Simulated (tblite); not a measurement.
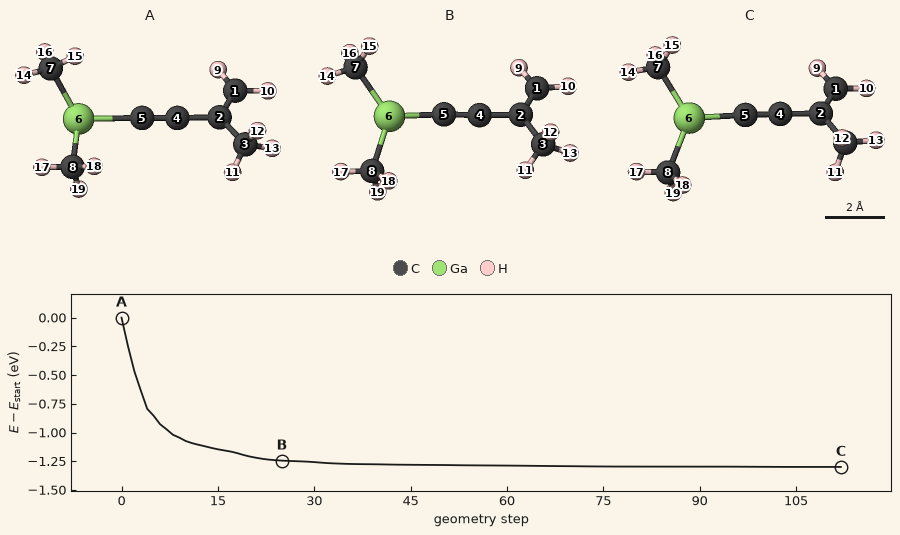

Frames of a relaxation of C7H11Ga, marked on the history of the run. A ball-and-stick model, seen at a tilt.

These are results of tblite, GFN2-xTB geometry optimisation, gas phase, not measurements. 

> Describe the path.

After 112 geometry steps the energy has fallen by 1.300 eV. The atom that moves furthest after the best rigid fit is H18 (0.77 Å). Largest moves by element: H 0.77 Å, Ga 0.73 Å, C 0.34 Å. Some distances before and after: C5–Ga6 2.172 → 1.973 Å, Ga6–C8 1.899 → 2.035 Å, Ga6–C7 2.095 → 2.035 Å, C3–H13 1.137 → 1.088 Å. Bond angles that change, for instance: C5–Ga6–C8 98.6° → 116.1°, Ga6–C7–H15 99.4° → 111.2°, Ga6–C7–H16 102.4° → 111.0°. Among other motions, groups turn about C2–C3 by about 35°. From step 0 to 25: Ga6 moves most (0.61 Å), energy −1.245 eV. From step 25 to 112: H11 moves most (0.55 Å), energy −0.055 eV.

```tsv
step	E − E(0), eV
0	0.0000
1	-0.2472
2	-0.4675
3	-0.6344
4	-0.7940
5	-0.8540
6	-0.9277
7	-0.9718
8	-1.0193
9	-1.0445
10	-1.0742
15	-1.1461
21	-1.2202
26	-1.2473
31	-1.2620
37	-1.2752
42	-1.2791
48	-1.2822
53	-1.2851
58	-1.2871
64	-1.2900
69	-1.2929
74	-1.2953
80	-1.2966
85	-1.2969
91	-1.2971
96	-1.2976
101	-1.2988
107	-1.2995
112	-1.2997
```

Cost: the GFN2-xTB geometry optimisation behind this (19 atoms in its input) took 0.71 s of wall time on one thread of Arm Neoverse V2, with a peak memory of 0.18 GiB. The host was shared with other jobs, which can slow a run.
